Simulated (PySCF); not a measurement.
C₂H₅Al: property calculation

- system: C₂H₅Al (AlH2(vinyl)), SMILES [H][Al]([H])[CH]=C
- method: B3LYP/aug-cc-pVDZ, RKS (PySCF 2.14.0)

The geometry comes from this level: GFN2-xTB.

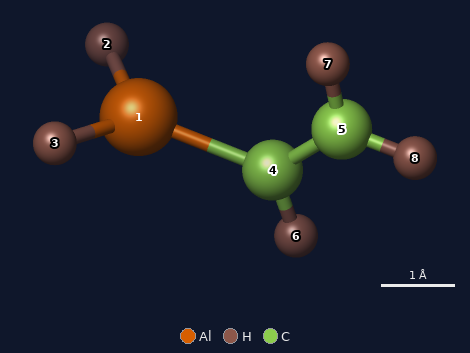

**Figure 1.** The input geometry (ball-and-stick view, seen at a tilt; atoms are numbered from 1 in the order of the input). Sticks mark near contacts. Bond lengths as drawn: Al–C 1.98 Å, Al–H 1.55 Å, C–C 1.34 Å and C–H 1.08 to 1.10 Å.

Input file (run.py)
```python
import numpy
from pyscf import gto, scf, dft, lo

molecule = gto.M(
    atom='input.xyz',
    charge=0,
    spin=0,
    verbose=3,
    basis='aug-cc-pvdz',
    max_memory=1860,
)

calc0 = dft.RKS(molecule)
calc0.xc = 'b3lyp'
calc0.conv_tol = 1e-10
calc0.grids.level = 4
calc0.kernel()
if not calc0.converged:
    calc0 = calc0.newton().run(calc0.mo_coeff, calc0.mo_occ)

etot = calc0.e_tot
print('E = %.10f Eh' % etot)
calc0.analyze()
quad = calc0.quad_moment()
occ = calc0.mo_coeff[:, calc0.mo_occ > 0]
iaos = lo.vec_lowdin(lo.iao.iao(molecule, occ), calc0.get_ovlp())
c = iaos.T @ calc0.get_ovlp() @ occ
pop_iao, q_iao = scf.hf.mulliken_pop(lo.iao.reference_mol(molecule), (c * calc0.mo_occ[calc0.mo_occ > 0]) @ c.T, numpy.eye(c.shape[0]), verbose=0)
print('IAO charges', numpy.round(q_iao, 4))
```

File input.xyz
```
8

Al     0.757880     1.243210    -0.412700
H      2.305620     1.330790    -0.372710
H      0.067510     2.631930    -0.426090
C     -0.236320    -0.470400    -0.432500
C     -0.683170    -1.072300     0.678100
H     -0.464670    -1.005660    -1.362180
H     -0.522550    -0.646370     1.659470
H     -1.224290    -2.011190     0.668610
```

Machine: 1 thread of Arm Neoverse V2, 24 GiB of memory available, shared host.

Run as:
```bash
OMP_NUM_THREADS=1 python run.py
```

Output
```
converged SCF energy = -321.626437825789
E = -321.6264378258 Eh
**** MO energy ****
MO #1   energy= -56.0562365981093  occ= 2
MO #2   energy= -10.1945844681314  occ= 2
MO #3   energy= -10.1777636309446  occ= 2
MO #4   energy= -4.13978168678426  occ= 2
MO #5   energy= -2.69834824754415  occ= 2
MO #6   energy= -2.68969550218103  occ= 2
MO #7   energy= -2.68919178909359  occ= 2
MO #8   energy= -0.761022441417923 occ= 2
MO #9   energy= -0.569576859807347 occ= 2
MO #10  energy= -0.465418226332869 occ= 2
MO #11  energy= -0.420610262518302 occ= 2
MO #12  energy= -0.38629715760227  occ= 2
MO #13  energy= -0.308980010390246 occ= 2
MO #14  energy= -0.293688502807283 occ= 2
MO #15  energy= -0.27425517208864  occ= 2
MO #16  energy= -0.0661066080250916 occ= 0
MO #17  energy= -0.0231326852546663 occ= 0
MO #18  energy= -0.00577149434200752 occ= 0
MO #19  energy= 0.0111264918949101 occ= 0
MO #20  energy= 0.0153346418621857 occ= 0
MO #21  energy= 0.0162537084367503 occ= 0
MO #22  energy= 0.0184143486562515 occ= 0
MO #23  energy= 0.0347569234480711 occ= 0
MO #24  energy= 0.0382306063553064 occ= 0
MO #25  energy= 0.0595320508428965 occ= 0
MO #26  energy= 0.0629442751247011 occ= 0
MO #27  energy= 0.0671419774295288 occ= 0
MO #28  energy= 0.074447073960239  occ= 0
MO #29  energy= 0.0904443976691205 occ= 0
MO #30  energy= 0.0913201007176307 occ= 0
MO #31  energy= 0.0960656744793598 occ= 0
MO #32  energy= 0.106727766698934  occ= 0
MO #33  energy= 0.115662801673134  occ= 0
MO #34  energy= 0.117310798484463  occ= 0
MO #35  energy= 0.125068991678403  occ= 0
MO #36  energy= 0.127498817935489  occ= 0
MO #37  energy= 0.143225256949067  occ= 0
MO #38  energy= 0.153533523056181  occ= 0
MO #39  energy= 0.162142723257893  occ= 0
MO #40  energy= 0.191435187766611  occ= 0
MO #41  energy= 0.210913897027539  occ= 0
MO #42  energy= 0.218035225833022  occ= 0
MO #43  energy= 0.231895026269025  occ= 0
MO #44  energy= 0.2338618832979    occ= 0
MO #45  energy= 0.259926046953086  occ= 0
MO #46  energy= 0.271926244353895  occ= 0
MO #47  energy= 0.292582214116579  occ= 0
MO #48  energy= 0.299817495954525  occ= 0
MO #49  energy= 0.304775574138564  occ= 0
MO #50  energy= 0.311148709916694  occ= 0
MO #51  energy= 0.317916662124206  occ= 0
MO #52  energy= 0.322502017625654  occ= 0
MO #53  energy= 0.339430616535302  occ= 0
MO #54  energy= 0.346691586938602  occ= 0
MO #55  energy= 0.376046439678165  occ= 0
MO #56  energy= 0.389762006695695  occ= 0
MO #57  energy= 0.402617793014669  occ= 0
MO #58  energy= 0.413307107002284  occ= 0
MO #59  energy= 0.413750956067054  occ= 0
MO #60  energy= 0.435465964084165  occ= 0
MO #61  energy= 0.451400575557091  occ= 0
MO #62  energy= 0.456819145871179  occ= 0
MO #63  energy= 0.469416810231924  occ= 0
MO #64  energy= 0.49135365268907   occ= 0
MO #65  energy= 0.496082543159909  occ= 0
MO #66  energy= 0.5190697028398    occ= 0
MO #67  energy= 0.525976003506431  occ= 0
MO #68  energy= 0.557448459519545  occ= 0
MO #69  energy= 0.566645990570247  occ= 0
MO #70  energy= 0.569648571098307  occ= 0
MO #71  energy= 0.584479170847572  occ= 0
MO #72  energy= 0.60435183797209   occ= 0
MO #73  energy= 0.643686144247518  occ= 0
MO #74  energy= 0.64721745363047   occ= 0
MO #75  energy= 0.66884206538813   occ= 0
MO #76  energy= 0.71388036162969   occ= 0
MO #77  energy= 0.715660038657079  occ= 0
MO #78  energy= 0.726749876949765  occ= 0
MO #79  energy= 0.762174493506763  occ= 0
MO #80  energy= 0.776329800009402  occ= 0
MO #81  energy= 0.812334606928586  occ= 0
MO #82  energy= 0.881980673133395  occ= 0
MO #83  energy= 0.921782455116981  occ= 0
MO #84  energy= 0.979359167240343  occ= 0
MO #85  energy= 1.02375399257696   occ= 0
MO #86  energy= 1.08474283290757   occ= 0
MO #87  energy= 1.1262212087613    occ= 0
MO #88  energy= 1.22810415294821   occ= 0
MO #89  energy= 1.31754188774048   occ= 0
MO #90  energy= 1.32065580139828   occ= 0
MO #91  energy= 1.35599462273449   occ= 0
MO #92  energy= 1.45623295510551   occ= 0
MO #93  energy= 1.46304381028276   occ= 0
MO #94  energy= 1.53760070972766   occ= 0
MO #95  energy= 1.54700828182907   occ= 0
MO #96  energy= 1.66505082797842   occ= 0
MO #97  energy= 1.66792682440338   occ= 0
MO #98  energy= 1.67806201849478   occ= 0
MO #99  energy= 1.68453122970758   occ= 0
MO #100 energy= 1.68750051995721   occ= 0
MO #101 energy= 1.72111048037604   occ= 0
MO #102 energy= 1.7608455354386    occ= 0
MO #103 energy= 1.78446084201751   occ= 0
MO #104 energy= 1.8075536267409    occ= 0
MO #105 energy= 1.85378513285803   occ= 0
MO #106 energy= 1.86655170511649   occ= 0
MO #107 energy= 1.9091610487056    occ= 0
MO #108 energy= 1.95863966082167   occ= 0
MO #109 energy= 2.04607411673594   occ= 0
MO #110 energy= 2.05027908264396   occ= 0
MO #111 energy= 2.1148676422381    occ= 0
MO #112 energy= 2.15246624988122   occ= 0
MO #113 energy= 2.2804081610275    occ= 0
MO #114 energy= 2.39236739614498   occ= 0
MO #115 energy= 2.48841554947008   occ= 0
MO #116 energy= 2.50047257324612   occ= 0
MO #117 energy= 2.8296485127054    occ= 0
MO #118 energy= 2.97049767377474   occ= 0
 ** Mulliken atomic charges  **
charge of    0Al =      0.58135
charge of    1H =     -0.15911
charge of    2H =     -0.15870
charge of    3C =     -0.36479
charge of    4C =     -0.21435
charge of    5H =      0.11038
charge of    6H =      0.09527
charge of    7H =      0.10994
Dipole moment(X, Y, Z, Debye): -0.34450, -0.58983, -0.05550
Traceless quadrupole moment (Debye*A):

IAO charges [ 0.7814 -0.2231 -0.2227 -0.474  -0.2838  0.1458  0.1301  0.1462]
```

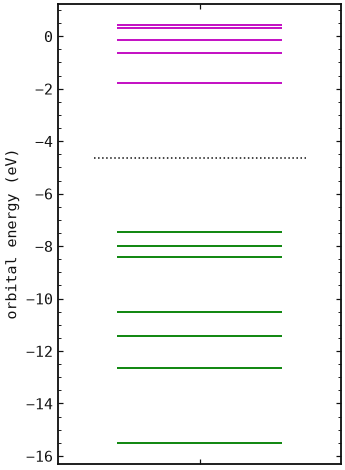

**Figure 2.** Orbital energies near the frontier; the dotted line parts filled from empty levels, and levels within 0.02 eV of each other stand side by side. Highest filled −7.46 eV, lowest empty −1.80 eV, 5.66 eV apart.

Results in brief

- outcome: converged
- total energy: −321.626438 hartree
- basis functions: 118
- HOMO: −7.46 eV
- LUMO: −1.80 eV
- dipole moment: 0.69 D
- wall time: 17 s
- peak memory: 0.63 GiB
